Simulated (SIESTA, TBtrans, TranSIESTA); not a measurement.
# Green-function transport: K chain with CO on top of one atom (relaxed at zero bias, lead layers held)

Wanted: T(E) and the current-voltage curve of K chain with CO on top of one atom (relaxed at zero bias, lead layers held). The current runs along the third cell vector; the first and last atoms are layers of the leads.

Method: LDA, numerical atomic orbitals (DZP), PseudoDojo norm-conserving files converted to PSML; Green functions with half-infinite leads, in the first sound run; inputs show where later runs differ, in SIESTA 5.4.2, TranSIESTA 5.4.2 and TBtrans 5.4.2.

**1. The structure**

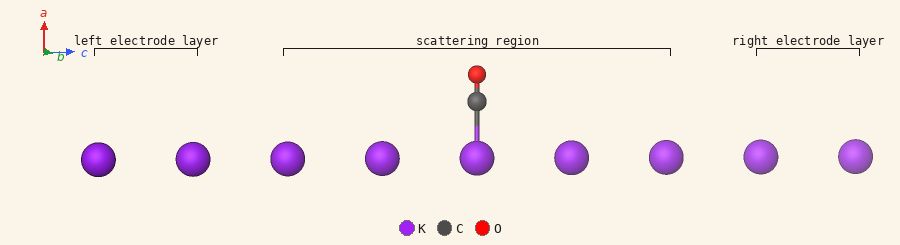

The cell as given, from the side, with the c axis across the page (potassium purple, carbon dark grey, oxygen red).

The cell holds 11 atoms: 9 K, 1 C and 1 O. Its edges and angles: a = 9.000 Å, b = 9.000 Å, c = 36.900 Å, α = 90.0°, β = 90.0°, γ = 90.0°. Regions: left electrode layer, 2 atoms (2 K); scattering region, 7 atoms (5 K, 1 C and 1 O); right electrode layer, 2 atoms (2 K). Vacuum lies along a and b. The structure's axis is c.

**2. Relaxing the channel**

The cell was put together by a script, and a conductance hangs on how the channel binds, so the channel relaxes first, in a cell of fixed length. The input lists the atoms that are held; the electrode layers are among them, since they must match the electrode run.

RELAX.fdf reads:

```
SystemLabel RELAX
NumberOfAtoms 11
NumberOfSpecies 3
%block ChemicalSpeciesLabel
  1 19 K
  2 6 C
  3 8 O
%endblock ChemicalSpeciesLabel
LatticeConstant 1.0 Ang
%block LatticeVectors
  9.000000 0.000000 0.000000
  0.000000 9.000000 0.000000
  0.000000 0.000000 36.900000
%endblock LatticeVectors
AtomicCoordinatesFormat Ang
%block AtomicCoordinatesAndAtomicSpecies
  4.500000 4.500000 2.050000 1
  4.500000 4.500000 6.150000 1
  4.500000 4.500000 10.250000 1
  4.500000 4.500000 14.350000 1
  4.500000 4.500000 18.450000 1
  6.934300 4.500000 18.450000 2
  8.094300 4.500000 18.450000 3
  4.500000 4.500000 22.550000 1
  4.500000 4.500000 26.650000 1
  4.500000 4.500000 30.750000 1
  4.500000 4.500000 34.850000 1
%endblock AtomicCoordinatesAndAtomicSpecies
XC.Functional LDA
XC.Authors PW92
PAO.BasisSize DZP
PAO.EnergyShift 0.01 Ry
PAO.SplitNorm 0.15
Mesh.Cutoff 300 Ry
ElectronicTemperature 800 K
Spin non-polarized
MaxSCFIterations 100
SCF.MustConverge false
SCF.DM.Tolerance 0.0002
SCF.H.Tolerance 0.002 eV
SCF.Mixer.Method Pulay
SCF.Mixer.Weight 0.1
SCF.Mixer.History 10
WriteMullikenPop 1
%block kgrid.MonkhorstPack
  1 0 0 0.0
  0 1 0 0.0
  0 0 3 0.0
%endblock kgrid.MonkhorstPack
MD.TypeOfRun Broyden
MD.Steps 40
MD.MaxForceTol 0.05 eV/Ang
MD.MaxDispl 0.15 Ang
Geometry.Must.Converge false
WriteForces true
WriteMDXmol true
%block Geometry.Constraints
  atom [1 -- 2]
  atom [10 -- 11]
%endblock Geometry.Constraints
```

Started as:

```bash
OMP_NUM_THREADS=1 mpirun -n 4 siesta RELAX.fdf > relax.out
```

What it wrote:

```text
[set-up: chosen lines alone; mixer, timer, moment and ruler lines and repeats of a warning are left out throughout]
                           *  WELCOME TO SIESTA  *
reinit: Reading from file RELAX.fdf
reinit: System Label: RELAX
Semicore shell(s) with  8 electrons included in the valence for K
%block PAO.Basis                 # Define Basis set
# WARNING: This information might be incomplete!
K                     4                    # Species label, number of l-shells
 n=3   0   1                         # n, l, Nzeta
   3.490
   1.000
 n=4   0   2                         # n, l, Nzeta
   9.873      7.610
   1.000      1.000
 n=3   1   1                         # n, l, Nzeta
   4.081
   1.000
 n=4   1   1                         # n, l, Nzeta
   9.873
   1.000
C                     2                    # Species label, number of l-shells
 n=2   0   2                         # n, l, Nzeta
   4.511      3.076
   1.000      1.000
 n=2   1   2 P   1                   # n, l, Nzeta, Polarization, NzetaPol
   5.414      3.684
   1.000      1.000
O                     2                    # Species label, number of l-shells
 n=2   0   2                         # n, l, Nzeta
   3.554      2.318
   1.000      1.000
 n=2   1   2 P   1                   # n, l, Nzeta, Polarization, NzetaPol
   4.291      2.782
   1.000      1.000
%endblock PAO.Basis
siesta: System type = bulk
initatomlists: Number of atoms, orbitals, and projectors:     11   107   183
redata: Spin configuration                          = none
redata: Mesh Cutoff                                 =   300.0000 Ry
redata: Max. number of SCF Iter                     =      100
Total number of electrons:    91.000000
siesta: k-grid: Number of k-points = 2
  [ 1 -- 2 ]
  [ 10 -- 11 ]
                        Begin Broyden opt. move =      0
Attempting to read DM from file... Failed...
InitMesh: MESH = 96 x 96 x 400 = 3686400
InitMesh: Mesh cutoff (required, used) =   300.000   314.456 Ry
[...]
iscf     Eharris(eV)        E_KS(eV)     FreeEng(eV)     dDmax    Ef(eV) dHmax(eV)
   scf:    1    -7828.203615    -7889.791407    -7890.060152  0.881041 -2.523465 34.642405
   scf:    2    -7805.340323    -7897.014434    -7897.120244  1.121005 -2.156763 21.070029
   scf:    3    -7931.118890    -7922.868966    -7922.986583  0.642219 -2.229055  7.760938
   scf:    4    -7924.727813    -7923.916064    -7924.036440  0.058086 -2.255205  5.482009
   scf:    5    -7924.928659    -7924.534699    -7924.661713  0.075076 -2.297558  2.786395
   scf:    6    -7836.095113    -7896.248839    -7896.524808  1.040601 -2.626835 31.193503
   scf:    7    -7919.432527    -7924.497399    -7924.625322  1.031887 -2.368634  3.580888
   scf:    8    -7924.825899    -7924.792755    -7924.932998  0.105363 -2.391200  0.326308
   scf:    9    -7924.636444    -7924.741817    -7924.878458  0.034894 -2.376923  1.467878
   scf:   10    -7924.703743    -7924.725713    -7924.859002  0.022701 -2.374256  1.762350
   scf:   11    -7924.462803    -7924.609763    -7924.740695  0.021299 -2.359855  2.683525
   scf:   12    -7924.864074    -7924.769094    -7924.905931  0.049578 -2.368916  1.158021
[... 317 or more further cycles, with the geometry moves between them ...]
   scf:   12    -7925.070586    -7925.070692    -7925.206938  0.000792 -2.373487  0.002000
   scf:   13    -7925.070669    -7925.070681    -7925.206938  0.000083 -2.373511  0.000216
SCF Convergence by DM+H criterion
max |DM_out - DM_in|         :     0.0000826893
max |H_out - H_in|      (eV) :     0.0002157016
SCF cycle converged after 13 iterations
[...]
siesta: E_KS(eV) =            -7925.0707
[...]
Max    0.290647    constrained
[...]
Begin Broyden opt. move =     26
[...]
InitMesh: MESH = 96 x 96 x 400 = 3686400
InitMesh: Mesh cutoff (required, used) =   300.000   314.456 Ry
[...]
iscf     Eharris(eV)        E_KS(eV)     FreeEng(eV)     dDmax    Ef(eV) dHmax(eV)
   scf:    1    -7925.005458    -7925.043147    -7925.182665  0.028880 -2.378944  0.860130
   scf:    2    -7901.615122    -7917.380465    -7917.505280  0.257086 -2.286401 10.771096
   scf:    3    -7925.434320    -7925.070631    -7925.207094  0.254129 -2.372800  0.047788
   scf:    4    -7925.070546    -7925.070610    -7925.207197  0.001271 -2.373230  0.015857
   scf:    5    -7925.070486    -7925.070561    -7925.207215  0.000821 -2.373680  0.016204
   scf:    6    -7925.070703    -7925.070637    -7925.207222  0.000608 -2.373725  0.006182
   scf:    7    -7925.070549    -7925.070595    -7925.207223  0.000363 -2.374134  0.006556
   scf:    8    -7925.070684    -7925.070641    -7925.207224  0.000353 -2.374055  0.002642
   scf:    9    -7925.070649    -7925.070645    -7925.207224  0.000035 -2.374068  0.002966
   scf:   10    -7925.070619    -7925.070632    -7925.207224  0.000104 -2.374100  0.000182
SCF Convergence by DM+H criterion
max |DM_out - DM_in|         :     0.0001039369
max |H_out - H_in|      (eV) :     0.0001819706
SCF cycle converged after 10 iterations
[...]
siesta: E_KS(eV) =            -7925.0706
[...]
Max    0.034785    constrained
[...]
outcoor: Relaxed atomic coordinates (Ang):
[...]
siesta: Final energy (eV):
siesta:  Band Struct. =   -1773.534765
siesta:       Kinetic =    2906.335316
siesta:       Hartree =    4823.235378
siesta:         Edftu =       0.000000
siesta:       Eso     =       0.000000
siesta:    Ext. field =       0.000000
siesta:         Exch. =   -1495.200448
siesta:         Corr. =    -176.139733
siesta:     Bulk bias =       0.000000
siesta:   Exch.-corr. =   -1671.340181
siesta:  Ion-electron =  -12725.054939
siesta:       Ion-ion =   -1258.246205
siesta:       Ekinion =       0.000000
siesta: D3 dispersion =       0.000000
siesta:         Total =   -7925.070632
siesta:         Fermi =      -2.374100
[...]
WARNING: BASIS_ENTHALPY and BASIS_HARRIS_ENTHALPY files are deprecated. They will be removed in future releases.
[...]
Mulliken Atomic Populations:
Atom #   charge [q] valence [e]  Species
     1     0.005343    8.994657  K
     2    -0.012043    9.012043  K
     3     0.012081    8.987919  K
     4    -0.073389    9.073389  K
     5     0.135120    8.864880  K
     6    -0.261861    4.261861  C
     7     0.262755    5.737245  O
     8    -0.073389    9.073389  K
     9     0.012082    8.987918  K
    10    -0.012043    9.012043  K
    11     0.005343    8.994657  K
--------------------
 Total    -0.000000
[...]
Job completed
Job completed
```

It took 3.5 min on 4 MPI ranks of Arm Neoverse V2, shared host; peak memory 1.4 GiB.

Step by step (22 of 26):

```
step  energy less that of the first step (eV)
   1                                   0.0000
   2                                  -0.0370
   3                                  -0.0960
   5                                  -0.2620
   6                                  -0.2712
   7                                  -0.2710
   8                                  -0.2695
   9                                  -0.2683
  11                                  -0.2711
  12                                  -0.2707
  13                                  -0.2616
  14                                  -0.2478
  15                                  -0.2603
  16                                  -0.2726
  18                                  -0.2731
  19                                  -0.2731
  20                                  -0.2730
  21                                  -0.2737
  22                                  -0.2708
  24                                  -0.2717
  25                                  -0.2738
  26                                  -0.2739
```

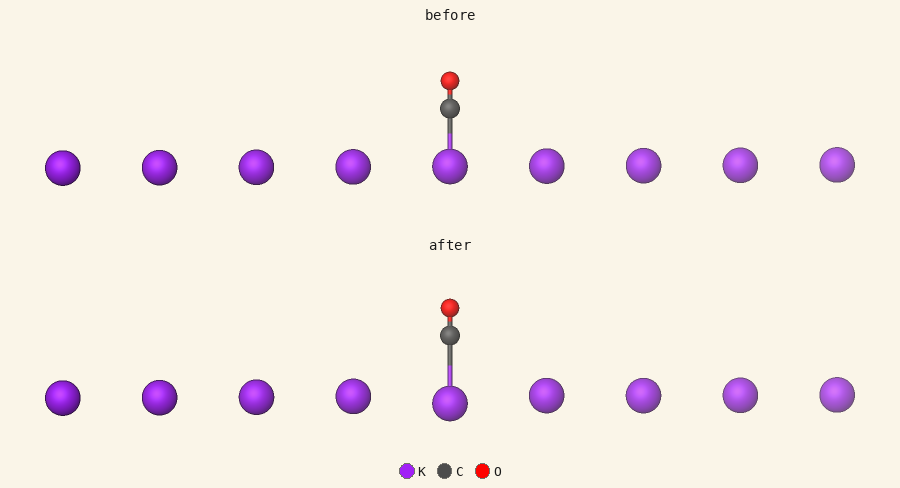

The structure before and after the relaxation, drawn at the same scale.

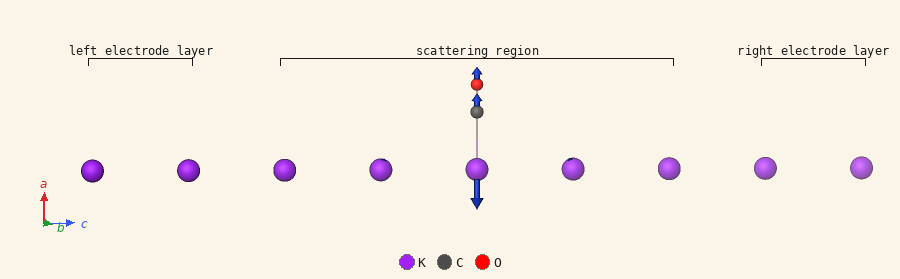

Displacements in the relaxation, exaggerated; the longest in the cell stands for 0.29 Å.

The atoms that moved most (Å):

```
atom      dx     dy      dz  length
  K5  -0.294  0.000   0.000   0.294
  C6   0.127  0.000   0.000   0.127
  O7   0.123  0.000   0.000   0.123
  K8   0.021  0.000  -0.007   0.022
  K4   0.021  0.000   0.007   0.022
  K9   0.003  0.000  -0.004   0.005
  K3   0.003  0.000   0.004   0.005
```

Final coordinates:

```cif
data_structure
_symmetry_space_group_name_H-M 'P 1'
_symmetry_Int_Tables_number 1
_cell_length_a 9.0000
_cell_length_b 9.0000
_cell_length_c 36.9000
_cell_angle_alpha 90.000
_cell_angle_beta 90.000
_cell_angle_gamma 90.000
_cell_volume 2988.90
loop_
_atom_site_label
_atom_site_type_symbol
_atom_site_fract_x
_atom_site_fract_y
_atom_site_fract_z
_atom_site_occupancy
K1 K 0.50000 0.50000 0.05556 1
K2 K 0.50000 0.50000 0.16667 1
K3 K 0.50035 0.50000 0.27789 1
K4 K 0.50236 0.50000 0.38907 1
K5 K 0.46732 0.50000 0.50000 1
C6 C 0.78463 0.50000 0.50000 1
O7 O 0.91298 0.50000 0.50000 1
K8 K 0.50236 0.50000 0.61093 1
K9 K 0.50035 0.50000 0.72211 1
K10 K 0.50000 0.50000 0.83333 1
K11 K 0.50000 0.50000 0.94444 1
```

This step gave:

```yaml
free_energy: -7925.2072 eV
fermi_energy: -2.374 eV
orbitals: 107
largest_force_component_on_a_free_atom: 0.03479 eV/Å
geometry_steps: 27
```

The path lists 26 of the run's 27 geometries; the energy of the last one is missing from the table. From the first geometry to the last the energy changes by -0.274 eV.

**3. The electrode**

This step: LDA, numerical atomic orbitals (DZP), PseudoDojo norm-conserving files converted to PSML; periodic bulk run (SIESTA 5.4.2).

System of this step: principal layer of the lead. The cell holds 2 atoms: 2 K. Its edges and angles: a = 9.000 Å, b = 9.000 Å, c = 8.200 Å, α = 90.0°, β = 90.0°, γ = 90.0°. Vacuum lies along a and b. The structure's axis is c.

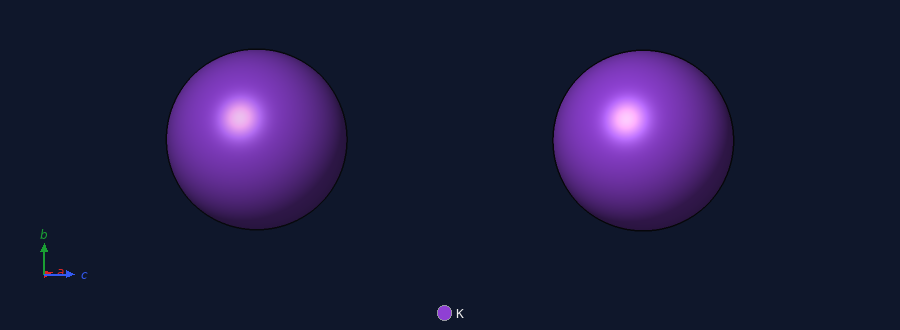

The cell of this step (potassium purple).

The half-infinite leads enter through self-energies, which come from the Hamiltonian of one bulk principal layer. This run also gives the lead's Fermi level, to which the junction is matched.

ELEC.fdf reads:

```
SystemLabel ELEC
NumberOfAtoms 2
NumberOfSpecies 3
%block ChemicalSpeciesLabel
  1 19 K
  2 6 C
  3 8 O
%endblock ChemicalSpeciesLabel
LatticeConstant 1.0 Ang
%block LatticeVectors
  9.000000 0.000000 0.000000
  0.000000 9.000000 0.000000
  0.000000 0.000000 8.200000
%endblock LatticeVectors
AtomicCoordinatesFormat Ang
%block AtomicCoordinatesAndAtomicSpecies
  4.500000 4.500000 2.050000 1
  4.500000 4.500000 6.150000 1
%endblock AtomicCoordinatesAndAtomicSpecies
XC.Functional LDA
XC.Authors PW92
PAO.BasisSize DZP
PAO.EnergyShift 0.01 Ry
PAO.SplitNorm 0.15
Mesh.Cutoff 300 Ry
ElectronicTemperature 300 K
Spin non-polarized
MaxSCFIterations 200
SCF.MustConverge true
SCF.DM.Tolerance 0.0001
SCF.H.Tolerance 0.001 eV
SCF.Mixer.Method Pulay
SCF.Mixer.Weight 0.1
SCF.Mixer.History 10
WriteMullikenPop 1
%block kgrid.MonkhorstPack
  1 0 0 0.0
  0 1 0 0.0
  0 0 38 0.0
%endblock kgrid.MonkhorstPack
Diag.ParallelOverK true
TS.HS.Save true
TS.DE.Save true
```

Started as:

```bash
OMP_NUM_THREADS=1 mpirun -n 4 siesta ELEC.fdf > main.lead.out
```

What it wrote:

```text
[set-up: chosen lines alone; mixer, timer, moment and ruler lines and repeats of a warning are left out throughout]
                           *  WELCOME TO SIESTA  *
reinit: Reading from file ELEC.fdf
reinit: System Label: ELEC
Semicore shell(s) with  8 electrons included in the valence for K
%block PAO.Basis                 # Define Basis set
# WARNING: This information might be incomplete!
K                     4                    # Species label, number of l-shells
 n=3   0   1                         # n, l, Nzeta
   3.490
   1.000
 n=4   0   2                         # n, l, Nzeta
   9.873      7.610
   1.000      1.000
 n=3   1   1                         # n, l, Nzeta
   4.081
   1.000
 n=4   1   1                         # n, l, Nzeta
   9.873
   1.000
C                     2                    # Species label, number of l-shells
 n=2   0   2                         # n, l, Nzeta
   4.511      3.076
   1.000      1.000
 n=2   1   2 P   1                   # n, l, Nzeta, Polarization, NzetaPol
   5.414      3.684
   1.000      1.000
O                     2                    # Species label, number of l-shells
 n=2   0   2                         # n, l, Nzeta
   3.554      2.318
   1.000      1.000
 n=2   1   2 P   1                   # n, l, Nzeta, Polarization, NzetaPol
   4.291      2.782
   1.000      1.000
%endblock PAO.Basis
siesta: System type = bulk
initatomlists: Number of atoms, orbitals, and projectors:      2    18    36
redata: Spin configuration                          = none
redata: Mesh Cutoff                                 =   300.0000 Ry
redata: Max. number of SCF Iter                     =      200
Total number of electrons:    18.000000
siesta: k-grid: Number of k-points = 20
Attempting to read DM from file... Failed...
InitMesh: MESH = 96 x 96 x 90 = 829440
InitMesh: Mesh cutoff (required, used) =   300.000   314.456 Ry
[...]
iscf     Eharris(eV)        E_KS(eV)     FreeEng(eV)     dDmax    Ef(eV) dHmax(eV)
   scf:    1    -1626.772840    -1625.577251    -1625.580702  0.753532 -2.253045  1.763139
   scf:    2    -1625.606254    -1625.591861    -1625.595315  0.012120 -2.273415  1.531267
   scf:    3    -1625.672470    -1625.636202    -1625.639674  0.075385 -2.403975  0.036271
   scf:    4    -1625.635572    -1625.635968    -1625.639443  0.009457 -2.399470  0.158788
   scf:    5    -1625.636622    -1625.636328    -1625.639802  0.007534 -2.377367  0.003350
   scf:    6    -1625.636328    -1625.636328    -1625.639802  0.000206 -2.376667  0.001900
mix: Pulay -- inversion failed, > SVD [rank/size] 3 / 5
   scf:    7    -1625.636328    -1625.636328    -1625.639802  0.000088 -2.376944  0.000030
SCF Convergence by DM+H criterion
max |DM_out - DM_in|         :     0.0000884192
max |H_out - H_in|      (eV) :     0.0000302066
SCF cycle converged after 7 iterations
[...]
siesta: E_KS(eV) =            -1625.6363
[...]
Max    0.000000    constrained
[...]
siesta: Final energy (eV):
siesta:  Band Struct. =    -361.879181
siesta:       Kinetic =     557.408982
siesta:       Hartree =     897.727166
siesta:         Edftu =       0.000000
siesta:       Eso     =       0.000000
siesta:    Ext. field =       0.000000
siesta:         Exch. =    -299.598934
siesta:         Corr. =     -35.170710
siesta:     Bulk bias =       0.000000
siesta:   Exch.-corr. =    -334.769644
siesta:  Ion-electron =   -2399.680153
siesta:       Ion-ion =    -346.322679
siesta:       Ekinion =       0.000000
siesta: D3 dispersion =       0.000000
siesta:         Total =   -1625.636328
siesta:         Fermi =      -2.376944
[...]
WARNING: BASIS_ENTHALPY and BASIS_HARRIS_ENTHALPY files are deprecated. They will be removed in future releases.
[...]
Mulliken Atomic Populations:
Atom #   charge [q] valence [e]  Species
     1     0.000000    9.000000  K
     2    -0.000000    9.000000  K
--------------------
 Total     0.000000
[...]
Job completed
Job completed
```

The job ended after 2.4 s (4 MPI ranks; peak memory 0.82 GiB).

This step gave:

| Item | Value |
| --- | --- |
| free energy | -1625.6398 eV |
| Fermi energy | -2.377 eV |
| orbitals | 18 |
| largest coupling past the next principal layer | 0 eV |

SIESTA lists orbital radii in bohr. The longest on the lead's atoms, 9.87 bohr, is 5.22 Å, so two such orbitals overlap up to 10.45 Å; the nearest atoms of layers two apart are 12.30 Å apart. The projectors of the pseudopotentials let the Hamiltonian reach a little farther than the overlap.

A principal layer may touch only the next one. The stored Hamiltonian has no element past the next layer.

[end of part 1 of 4]

[Logs are printed without paths, hosts, clocks, repeated set-up lines and the standing remarks that a program may print on its own settings, such as how far it seeks lower states.]

[Hosts, paths, dates, database ids (printed as entryN), source tags and the programs' standing remarks are cut or masked in the printed files.]

[The hand estimate by Mott's formula is printed only where it lies within 25 % of the full integral.]
